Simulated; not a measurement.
# S on a two-dimensional sheet of Si of the honeycomb type: a line through an energy map

How does the energy of S on a two-dimensional sheet of Si of the honeycomb type (2 atoms of substrate and one adsorbate in a 1 × 1 cell) vary with height of S3 above the plane of Si1, at position of S3 along the long diagonal of the hexagonal surface cell, from above Si1 = 2.22 Å?

Program: an electronic-structure code. Level of theory: DFT PBE+D3(BJ), scalar-relativistic, plane waves, PAW. These are calculated values, not measurements.

18 further runs of the same task are left out: 18 set aside as unsound or not needed.

## 1. The system as given

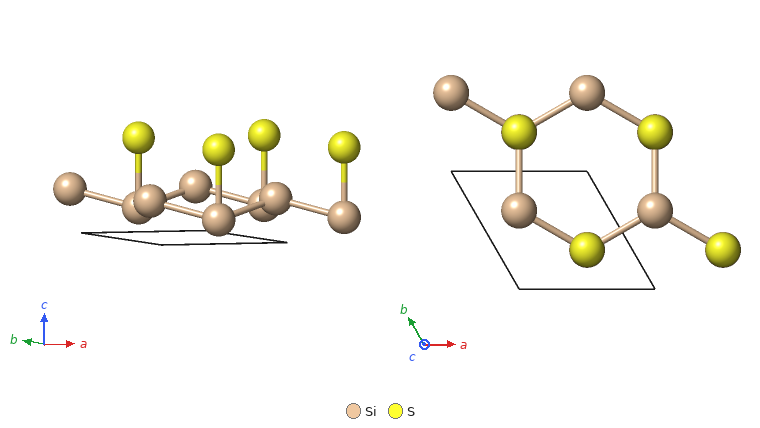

Start, viewed from the side (left, normal up) and from above (right); silicon light orange, sulfur yellow; 2×2 surface cells, with atoms on the cell's edges repeated; the outline under the slab is one cell, and the vacuum is left out.

Structure file:

```
Si S
1.0
     3.84753    0.00000    0.00000
    -1.92376    3.33205    0.00000
     0.00000    0.00000   17.47080
Si S
2 1
Direct
  0.33333 0.66667 0.25590
  0.66667 0.33333 0.22895
  0.66667 0.33333 0.35092
```

This is the geometry of the first run shown, built on a cell relaxed beforehand with the same method.

## 2. What is varied

Atoms count from 1 in the order of the input.

S is moved along a line over the surface and along the normal, above a rigid substrate.

First coordinate, position of S3 along the long diagonal of the hexagonal surface cell, from above Si1: 9 values from 0.00 to 5.92 Å, periodic. Second coordinate, height of S3 above the plane of Si1: 8 values from −0.30 to 3.91 Å.

Nothing else is relaxed. Points are written as (first, second).

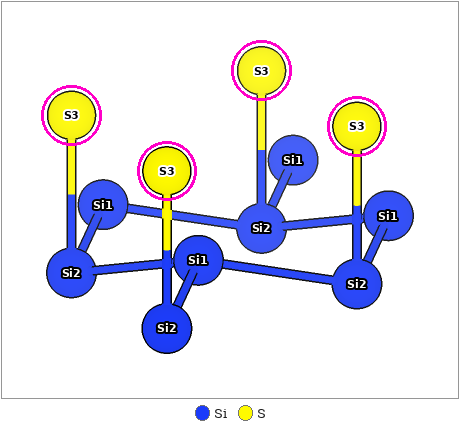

The geometry at (2.22 Å, 1.66 Å). Rings mark the moved atoms.

## 3. The run at (2.22 Å, 1.66 Å)

The cell repeats along c, and a dipole correction in the vacuum removes the field between the copies.

input.yaml

```yaml
crystal:
  lattice:
    - [3.847525473, 0.0, 0.0]
    - [-1.9237627365, 3.3320548013, 0.0]
    - [0.0, 0.0, 17.4707979128]
  atoms:
    - { symbol: Si, position: [0.3333333333, 0.6666666667, 0.2559011864] }
    - { symbol: Si, position: [0.6666666667, 0.3333333333, 0.2289534811] }
    - { symbol: S, position: [0.6666666667, 0.3333333333, 0.350916881], spin: 2.0 }
basis:
  ecutwfc: 420
kpoints:
  mp_grid: { grid: [9, 9, 1] }
hamiltonian:
  xc: pbe
  pseudopotentials: { kind: paw, paw: { folder: soft_1 } }
  dispersion: d3bj
scf:
  occupations: { method: gaussian, width: 0.1 }
output:
  forces: true
  eigenvalues: true
  populations: true
magnetization:
  spin_polarized: true
efield:
  axis: 3
  dipole_correction: true
  ramp_width: 0.04
```

The run is started by

```bash
$ dft run input.yaml --threads 1 --pin off --max-ram 3072MiB --backend cpu --events-out ev --progress --plain --runs-dir out
```

What it wrote, shortened:

```text
Warning: RAYON_NUM_THREADS=1 ignored (pool sized by the plan → 1); use --threads N
[...]
Pseudopotentials: kind: paw
Pseudopotential: Si, paw, valence charge 4, recommended cutoff 420 eV (normal), <dir>
Pseudopotential: S, paw, valence charge 6, recommended cutoff 420 eV (normal), <dir>
Functional definition: PBE
[...]
Crystal: 3 atoms, lattice volume = 223.979 Å³
Basis set: ecut = 420 eV, 4379 PW (Γ), exchange–correlation on 54×54×240 points (8 copies of the dense FFT grid, shifted against one another)
Bands: 12, of which v1, the nominal top of the filled ones, is band 7 counted from 1 (6 counted from 0)
Symmetry: 6 space group operations
k-points: 12 of 81 (time reversal used)
[...]
Starting moments: Σ|m| = 2 μB on 1 of 3 sites
[...]
SCF iter   1: F=—  HF=-2172.234214 eV  |F-HF|=—  |Δ(HF+E_count)|=         —  Δρ=1.93e-2 (↑1.56e-2 ↓1.93e-2)  dr2=1.50e0  dr2_m=3.82e-1  M=0.643 μB ∫|m|=0.729 μB  β_m=0.30  ethr=3.10e-3  p=0.000 e·Å  D=1.24e-8 V/Å  ΔV_dip=-0.00 eV  dr2_dipole=1.93e-2  V_vac-E_F(+/−)=6.15/6.15 eV  [...]
spin=Collinear: LDOS preconditioning applied to the charge; magnetization (m = ρ↑ − ρ↓) channel mixes plain (no charge-response kernel on spin).
[...]
spin-set hold released at iteration 9 (site moments contracting): the magnetisation degrees of freedom join the quasi-Newton model from the next iteration; the mixer history was flushed
[...]
density mixer auto → msr1: a metal under ldos (density of states about μ 1.06 of a free-electron gas's, 8 screened modes)
[...]
WARN: the starting moments were not kept: the SCF closed with an absolute magnetisation of 9.6e-6 μB, where they sum to 2 μB in size (1 site). That is at most 0.1 of that sum. Measured as dr2_m measures the in/out step, that magnetisation stands 7.9e-12 eV from none, at or under the [...]
SCF converged after 19 iterations
Magnetization: -0.0000 μB (7.0000 up, 7.0000 down)
Absolute magnetization: 0.0000 μB (∫|ρ↑−ρ↓|, with the PAW one-centre terms)
Spin contamination: 0.0000 ħ² per cell (⟨S²⟩ above its minimum at these occupations)
Per-site moments (μB) at R_I (Å): [(-1.507758449697037e-6, 0.936668861391737), (-5.12702582792512e-7, 0.8789541388695012), (8.494323532971628e-7, 0.8789541388695012)]
Free energy (F): -2172.304963 eV
[...]
E sigma→0 (E₀):  -2172.299194 eV
Entropy (-TS):   -0.011538 eV (-3.846 meV/atom)
Fermi energy:    -1.966576 eV
Dipole field:    D = -0.081833 V/Å  (p = -0.101292 e·Å, saw-weighted, corrected)
Work function:   Φ+ = 5.5963 eV   Φ− = 4.1666 eV
Levels:          The Fermi level and band energies are counted from a zero that moves with the ramp; work functions are not
[...]
--- Forces (eV/Å), atoms counted from 1 ---
  atom   1  Si     0.00000000     0.00000000    -0.05224697
  atom   2  Si     0.00000000    -0.00000000    -1.59061829
  atom   3  S     -0.00000000    -0.00000000     1.64286696
[...]
--- Band table (eV; the first three rows and the last of 24) ---
  k-point 0 ↑: bands = ["-16.2216", "-11.7397", "-5.8407", "-4.8475", "-4.8475", "-3.2712", "-1.6651", "-1.6651", "0.6106", "0.7559", "0.7559", "2.2385"]
[...]
--- Löwdin populations: 3 sites ---
  site symbol       q [e]    m [muB]
     0     Si      3.7422    -0.0000
     1     Si      3.7982    -0.0000
     2      S      6.2023     0.0000
  spilling = 0.018380 (of n_electrons = 14.000000)
```

It took 22 s on 1 thread of Intel Xeon Platinum 8259CL at 2.50GHz (Skylake/Cascade Lake), shared host; peak memory 0.45 GiB.

From the log: work function 5.60 eV (top face), 4.17 eV (bottom face); dipole along +c -0.101 e·Å per cell.

## 4. Grid point (2.22 Å, 2.31 Å)

Edit input.yaml of step 3 so:

```diff
@@ -8,3 +8,3 @@
     - { symbol: Si, position: [0.6666666667, 0.3333333333, 0.2289534811] }
-    - { symbol: S, position: [0.6666666667, 0.3333333333, 0.350916881], spin: 2.0 }
+    - { symbol: S, position: [0.6666666667, 0.3333333333, 0.3881218217], spin: 2.0 }
 basis:
```

The run is started by

```bash
$ dft run input.yaml --threads 1 --pin off --max-ram 3072MiB --backend cpu --events-out ev --progress --plain --runs-dir out
```

What it wrote, shortened:

```text
Warning: RAYON_NUM_THREADS=1 ignored (pool sized by the plan → 1); use --threads N
[...]
Pseudopotentials: kind: paw
Pseudopotential: Si, paw, valence charge 4, recommended cutoff 420 eV (normal), <dir>
Pseudopotential: S, paw, valence charge 6, recommended cutoff 420 eV (normal), <dir>
Functional definition: PBE
[...]
Crystal: 3 atoms, lattice volume = 223.979 Å³
Basis set: ecut = 420 eV, 4379 PW (Γ), exchange–correlation on 54×54×240 points (8 copies of the dense FFT grid, shifted against one another)
Bands: 12, of which v1, the nominal top of the filled ones, is band 7 counted from 1 (6 counted from 0)
Symmetry: 6 space group operations
k-points: 12 of 81 (time reversal used)
[...]
Starting moments: Σ|m| = 2 μB on 1 of 3 sites
[...]
Free energy (F): -2171.488187 eV
[...]
E sigma→0 (E₀):  -2171.481868 eV
Entropy (-TS):   -0.012639 eV (-4.213 meV/atom)
Fermi energy:    -2.025965 eV
Dipole field:    D = -0.116606 V/Å  (p = -0.144333 e·Å, saw-weighted, corrected)
Work function:   Φ+ = 5.9986 eV   Φ− = 3.9614 eV
Levels:          The Fermi level and band energies are counted from a zero that moves with the ramp; work functions are not
[...]
--- Forces (eV/Å), atoms counted from 1 ---
  atom   1  Si    -0.00000000     0.00000000     1.08146187
  atom   2  Si     0.00000000    -0.00000000     0.74236428
  atom   3  S      0.00000000     0.00000000    -1.82383097
[...]
--- Band table (eV; the first three rows and the last of 24) ---
  k-point 0 ↑: bands = ["-14.6042", "-12.9930", "-6.0406", "-3.8865", "-3.8865", "-2.8643", "-2.2549", "-2.2549", "-0.2738", "0.5463", "0.5463", "1.0210"]
[...]
--- Löwdin populations: 3 sites ---
  site symbol       q [e]    m [muB]
     0     Si      3.7721     0.0147
     1     Si      3.8849     0.0519
     2      S      6.1747     0.8311
  spilling = 0.012020 (of n_electrons = 14.000000)
```

Wall time 18 s (1 thread of Intel Xeon Platinum 8259CL at 2.50GHz (Skylake/Cascade Lake), shared host); peak memory 0.44 GiB.

Read from this run: work function 6.00 eV (top face), 3.96 eV (bottom face); dipole along +c -0.144 e·Å per cell.

## 5. Grid point (2.22 Å, 2.71 Å)

Edit input.yaml of step 4 so:

```diff
@@ -8,3 +8,3 @@
     - { symbol: Si, position: [0.6666666667, 0.3333333333, 0.2289534811] }
-    - { symbol: S, position: [0.6666666667, 0.3333333333, 0.3881218217], spin: 2.0 }
+    - { symbol: S, position: [0.6666666667, 0.3333333333, 0.4110171698], spin: 2.0 }
 basis:
```

The run is started by

```bash
$ dft run input.yaml --threads 1 --pin off --max-ram 3072MiB --backend cpu --events-out ev --progress --plain --runs-dir out
```

What it wrote, shortened:

```text
Warning: RAYON_NUM_THREADS=1 ignored (pool sized by the plan → 1); use --threads N
[...]
Pseudopotentials: kind: paw
Pseudopotential: Si, paw, valence charge 4, recommended cutoff 420 eV (normal), <dir>
Pseudopotential: S, paw, valence charge 6, recommended cutoff 420 eV (normal), <dir>
Functional definition: PBE
[...]
Crystal: 3 atoms, lattice volume = 223.979 Å³
Basis set: ecut = 420 eV, 4379 PW (Γ), exchange–correlation on 54×54×240 points (8 copies of the dense FFT grid, shifted against one another)
Bands: 12, of which v1, the nominal top of the filled ones, is band 7 counted from 1 (6 counted from 0)
Symmetry: 6 space group operations
k-points: 12 of 81 (time reversal used)
[...]
Starting moments: Σ|m| = 2 μB on 1 of 3 sites
[...]
Free energy (F): -2170.949823 eV
[...]
E sigma→0 (E₀):  -2170.944919 eV
Entropy (-TS):   -0.009808 eV (-3.269 meV/atom)
Fermi energy:    -2.312874 eV
Dipole field:    D = -0.097467 V/Å  (p = -0.120643 e·Å, saw-weighted, corrected)
Work function:   Φ+ = 6.1660 eV   Φ− = 4.4631 eV
Levels:          The Fermi level and band energies are counted from a zero that moves with the ramp; work functions are not
[...]
--- Forces (eV/Å), atoms counted from 1 ---
  atom   1  Si    -0.00000000     0.00000000     0.61431288
  atom   2  Si     0.00000000    -0.00000000     0.35919484
  atom   3  S     -0.00000000     0.00000000    -0.97353312
[...]
--- Band table (eV; the first three rows and the last of 24) ---
  k-point 0 ↑: bands = ["-14.5886", "-13.4235", "-6.0597", "-3.7344", "-3.7344", "-3.5451", "-2.8164", "-2.8164", "-0.3920", "0.5849", "0.5849", "0.8170"]
[...]
--- Löwdin populations: 3 sites ---
  site symbol       q [e]    m [muB]
     0     Si      3.8374     0.1222
     1     Si      3.9130     0.0494
     2      S      6.1143     1.6479
  spilling = 0.009666 (of n_electrons = 14.000000)
```

It took 20 s on 1 thread of Intel Xeon Platinum 8259CL at 2.50GHz (Skylake/Cascade Lake), shared host; peak memory 0.44 GiB.

From the log: work function 6.17 eV (top face), 4.46 eV (bottom face); dipole along +c -0.121 e·Å per cell.

## 6. The run at (2.22 Å, 3.21 Å)

Edit input.yaml of step 5 so:

```diff
@@ -8,3 +8,3 @@
     - { symbol: Si, position: [0.6666666667, 0.3333333333, 0.2289534811] }
-    - { symbol: S, position: [0.6666666667, 0.3333333333, 0.4110171698], spin: 2.0 }
+    - { symbol: S, position: [0.6666666667, 0.3333333333, 0.439636355], spin: 2.0 }
 basis:
```

The run is started by

```bash
$ dft run input.yaml --threads 1 --pin off --max-ram 3072MiB --backend cpu --events-out ev --progress --plain --runs-dir out
```

What it wrote, shortened:

```text
Warning: RAYON_NUM_THREADS=1 ignored (pool sized by the plan → 1); use --threads N
[...]
Pseudopotentials: kind: paw
Pseudopotential: Si, paw, valence charge 4, recommended cutoff 420 eV (normal), <dir>
Pseudopotential: S, paw, valence charge 6, recommended cutoff 420 eV (normal), <dir>
Functional definition: PBE
[...]
Crystal: 3 atoms, lattice volume = 223.979 Å³
Basis set: ecut = 420 eV, 4379 PW (Γ), exchange–correlation on 54×54×240 points (8 copies of the dense FFT grid, shifted against one another)
Bands: 12, of which v1, the nominal top of the filled ones, is band 7 counted from 1 (6 counted from 0)
Symmetry: 6 space group operations
k-points: 12 of 81 (time reversal used)
[...]
Starting moments: Σ|m| = 2 μB on 1 of 3 sites
[...]
Free energy (F): -2170.589268 eV
[...]
E sigma→0 (E₀):  -2170.584901 eV
Entropy (-TS):   -0.008735 eV (-2.912 meV/atom)
Fermi energy:    -2.413303 eV
Dipole field:    D = -0.087674 V/Å  (p = -0.108521 e·Å, saw-weighted, corrected)
Work function:   Φ+ = 6.1846 eV   Φ− = 4.6529 eV
Levels:          The Fermi level and band energies are counted from a zero that moves with the ramp; work functions are not
[...]
--- Forces (eV/Å), atoms counted from 1 ---
  atom   1  Si     0.00000000     0.00000000     0.35145878
  atom   2  Si     0.00000000    -0.00000000     0.15818063
  atom   3  S     -0.00000000     0.00000000    -0.50964779
[...]
--- Band table (eV; the first three rows and the last of 24) ---
  k-point 0 ↑: bands = ["-14.5650", "-13.4702", "-5.8206", "-4.0767", "-3.5966", "-3.5966", "-2.9538", "-2.9538", "-0.3400", "0.6674", "0.6674", "0.6942"]
[...]
--- Löwdin populations: 3 sites ---
  site symbol       q [e]    m [muB]
     0     Si      3.8656     0.0851
     1     Si      3.9381     0.0059
     2      S      6.0760     1.8587
  spilling = 0.008593 (of n_electrons = 14.000000)
```

It took 15 s on 1 thread of Intel Xeon Platinum 8259CL at 2.50GHz (Skylake/Cascade Lake), shared host; peak memory 0.45 GiB.

Read from this run: work function 6.18 eV (top face), 4.65 eV (bottom face); dipole along +c -0.109 e·Å per cell.

## 7. Variant: ecutwfc 36.7 Ry, mp_grid.shift [0.5, 0.5, 0.0]

Edit input.yaml of step 6 so:

```diff
@@ -10,5 +10,5 @@
 basis:
-  ecutwfc: 420
+  ecutwfc: "36.7 Ry"
 kpoints:
-  mp_grid: { grid: [9, 9, 1] }
+  mp_grid: { grid: [9, 9, 1], shift: [0.5, 0.5, 0.0] }
 hamiltonian:
@@ -22,3 +22,2 @@
   eigenvalues: true
-  populations: true
 magnetization:
```

The run is started by

```bash
$ dft run input.yaml --threads 1 --pin off --max-ram 3072MiB --backend cpu --events-out ev --progress --plain --runs-dir out
```

What it wrote, shortened:

```text
Warning: crystal.symmetry: narrowed to the stabiliser of the k-point mesh — unitary ops 6 → 2; excluded 4 operations that carry a point of the 9×9×1 mesh (shift [0.5, 0.5, 0]) off the mesh (the run samples exactly the mesh kpoints.mp_grid names, as under crystal.symmetry.detect: false, [...]
Warning: RAYON_NUM_THREADS=1 ignored (pool sized by the plan → 1); use --threads N
[...]
Pseudopotentials: kind: paw
Pseudopotential: Si, paw, valence charge 4, recommended cutoff 420 eV (normal), <dir>
Pseudopotential: S, paw, valence charge 6, recommended cutoff 420 eV (normal), <dir>
Functional definition: PBE
[...]
Crystal: 3 atoms, lattice volume = 223.979 Å³
Basis set: ecut = 499.3289376138798 eV, 5577 PW (Γ), exchange–correlation on 60×60×256 points (8 copies of the dense FFT grid, shifted against one another)
Bands: 12, of which v1, the nominal top of the filled ones, is band 7 counted from 1 (6 counted from 0)
Symmetry: 2 space group operations
k-points: 25 of 81 (time reversal used)
[...]
Starting moments: Σ|m| = 2 μB on 1 of 3 sites
[...]
SCF converged after 16 iterations
Magnetization: 1.9732 μB (7.9866 up, 6.0134 down)
Absolute magnetization: 1.9937 μB (∫|ρ↑−ρ↓|, with the PAW one-centre terms)
Spin contamination: 0.0201 ħ² per cell (⟨S²⟩ above its minimum at these occupations)
Per-site moments (μB) at R_I (Å): [(0.04211768874649682, 0.936668861391737), (0.008075902952276306, 0.936668861391737), (1.734709967310721, 1.5183291393578655)]
Free energy (F): -2170.590209 eV
[...]
E sigma→0 (E₀):  -2170.586412 eV
Entropy (-TS):   -0.007594 eV (-2.531 meV/atom)
Fermi energy:    -2.429655 eV
Dipole field:    D = -0.086304 V/Å  (p = -0.106826 e·Å, saw-weighted, corrected)
Work function:   Φ+ = 6.1880 eV   Φ− = 4.6802 eV
Levels:          The Fermi level and band energies are counted from a zero that moves with the ramp; work functions are not
[...]
--- Forces (eV/Å), atoms counted from 1 ---
  atom   1  Si    -0.00318131     0.00183673     0.34714291
  atom   2  Si     0.00410313    -0.00236894     0.15941456
  atom   3  S     -0.00092186     0.00053224    -0.50654527
[...]
--- Band table (eV; the first three rows and the last of 50) ---
  k-point 0 ↑: bands = ["-14.5521", "-13.3521", "-5.7427", "-4.4391", "-3.9485", "-3.7904", "-3.1855", "-3.0123", "0.1882", "0.6010", "0.7759", "1.2221"]
[...]
```

Run time: 33 s. Hardware: 1 thread of Intel Xeon Platinum 8259CL at 2.50GHz (Skylake/Cascade Lake), shared host; peak memory 0.57 GiB.

```tsv
run	ending	energy change	gap (eV)	abs. moment (μB)	force (eV/Å)	cycles	time
step 6	converged	0	0.00	1.97	0.51	15	15 s
variant	converged	-0.3 meV/atom	0.00	1.99	0.51	16	33 s
```

Changing the cutoff and k-point mesh hardly moves the energy: -0.3 meV/atom. Cost: 16 SCF cycles against 15, 33 s against 15 s.

## 8. Grid point (2.22 Å, 3.91 Å)

Edit input.yaml of step 6 so:

```diff
@@ -8,3 +8,3 @@
     - { symbol: Si, position: [0.6666666667, 0.3333333333, 0.2289534811] }
-    - { symbol: S, position: [0.6666666667, 0.3333333333, 0.439636355], spin: 2.0 }
+    - { symbol: S, position: [0.6666666667, 0.3333333333, 0.4797032142], spin: 2.0 }
 basis:
```

The run is started by

```bash
$ dft run input.yaml --threads 1 --pin off --max-ram 3072MiB --backend cpu --events-out ev --progress --plain --runs-dir out
```

What it wrote, shortened:

```text
Warning: RAYON_NUM_THREADS=1 ignored (pool sized by the plan → 1); use --threads N
[...]
Pseudopotentials: kind: paw
Pseudopotential: Si, paw, valence charge 4, recommended cutoff 420 eV (normal), <dir>
Pseudopotential: S, paw, valence charge 6, recommended cutoff 420 eV (normal), <dir>
Functional definition: PBE
[...]
Crystal: 3 atoms, lattice volume = 223.979 Å³
Basis set: ecut = 420 eV, 4379 PW (Γ), exchange–correlation on 54×54×240 points (8 copies of the dense FFT grid, shifted against one another)
Bands: 12, of which v1, the nominal top of the filled ones, is band 7 counted from 1 (6 counted from 0)
Symmetry: 6 space group operations
k-points: 12 of 81 (time reversal used)
[...]
Starting moments: Σ|m| = 2 μB on 1 of 3 sites
[...]
Free energy (F): -2170.367950 eV
[...]
E sigma→0 (E₀):  -2170.363800 eV
Entropy (-TS):   -0.008299 eV (-2.766 meV/atom)
Fermi energy:    -2.457164 eV
Dipole field:    D = -0.080534 V/Å  (p = -0.099684 e·Å, saw-weighted, corrected)
Work function:   Φ+ = 6.1734 eV   Φ− = 4.7664 eV
Levels:          The Fermi level and band energies are counted from a zero that moves with the ramp; work functions are not
[...]
--- Forces (eV/Å), atoms counted from 1 ---
  atom   1  Si    -0.00000000     0.00000000     0.13174802
  atom   2  Si     0.00000000    -0.00000000     0.04942578
  atom   3  S     -0.00000000     0.00000000    -0.18118620
[...]
--- Band table (eV; the first three rows and the last of 24) ---
  k-point 0 ↑: bands = ["-14.6296", "-13.4120", "-5.5478", "-4.4413", "-3.5033", "-3.5033", "-3.0520", "-3.0520", "-0.2575", "0.5579", "0.7425", "0.7425"]
[...]
--- Löwdin populations: 3 sites ---
  site symbol       q [e]    m [muB]
     0     Si      3.8935     0.0225
     1     Si      3.9407    -0.0054
     2      S      6.0501     1.9344
  spilling = 0.008264 (of n_electrons = 14.000000)
```

Run time: 24 s. Hardware: 1 thread of Intel Xeon Platinum 8259CL at 2.50GHz (Skylake/Cascade Lake), shared host; peak memory 0.45 GiB.

From the log: work function 6.17 eV (top face), 4.77 eV (bottom face); dipole along +c -0.100 e·Å per cell.

## 9. Results

```
height of S3 above the plane of Si1 (Å)  step  energy (eV)  slope (eV per Å)  magnetic moment (μB per cell)  dipole moment (e·Å)
                                   1.66     3         0.00             −1.64                           0.00               −0.101
                                   2.31     4         0.82              1.82                           0.91               −0.144
                                   2.71     5         1.36              0.97                           1.83               −0.121
                                   3.21     6         1.72              0.51                           1.95               −0.108
                                   3.91     8         1.94              0.18                           1.95               −0.100
```

Energies count from the lowest point of the line. Slopes come from the forces (and the stress, where the cell changes), not from differences of energies.

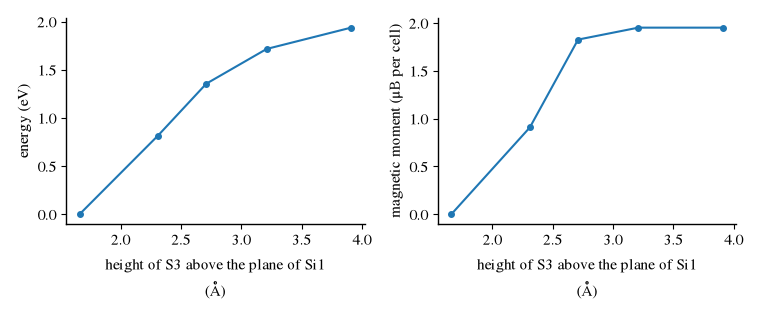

Energy and magnetic moment along the line.

```tsv
run	outcome
step 7, run with ecutwfc 36.7 Ry, mp_grid.shift [0.5, 0.5, 0.0] (against step 6)	-0.3 meV/atom
```

What this shows: The lowest point computed is at the end of the line, 1.66 Å, but the slope there points inward, so the minimum lies between it and the next point. The highest point computed, at 3.91 Å, lies 1.94 eV above the lowest. This is one cut through a surface in two coordinates; the map's lowest point lies off it. Between some neighbouring points the energy changes steeply, from close contacts of the rigid frames or a change of state; the map doesn't tell which. The host is rigid and the atom is kept to this plane, so wells and barriers of the map are not those of diffusion. The gap on the mesh closes on part of the grid.
